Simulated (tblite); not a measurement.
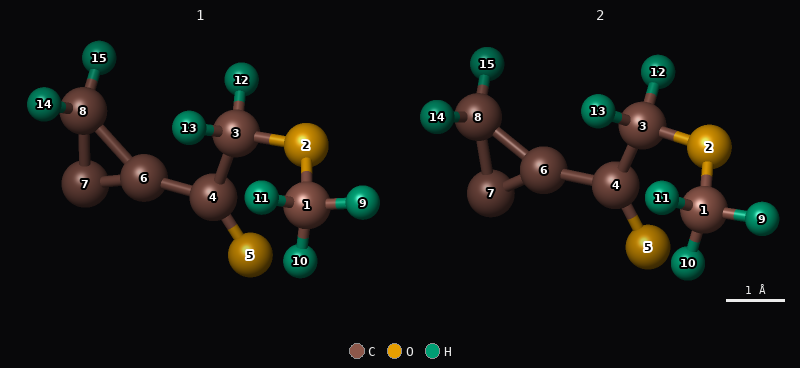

Two geometries of C$_{6}$H$_{7}$O$_{2}$ (multiplicity 2), drawn at one scale. One is the start of a relaxation, the other its converged end. The picture is a ball-and-stick view, seen from a free direction.

Method: tblite, GFN2-xTB geometry optimisation, gas phase. 

> Which one is relaxed?

Structure 1 is the relaxed one. The atom that moves furthest after the best rigid fit is H13 (0.35 Å). Largest moves by element: H 0.35 Å, C 0.26 Å, O 0.15 Å. Near-neighbour distances that change, for instance: C3–C4 1.458 → 1.548 Å, C6–C8 1.495 → 1.579 Å, C1–O2 1.345 → 1.411 Å, C4–C6 1.472 → 1.427 Å. Bond angles that change, for instance: C4–C6–C7 149.1° → 159.8°, O5–C4–C6 115.9° → 126.4°, C4–C6–C8 147.7° → 139.4°. The energy falls by 0.590 eV in 83 geometry steps. The run took 0.36 s on 1 thread of Arm Neoverse V2 (shared host).
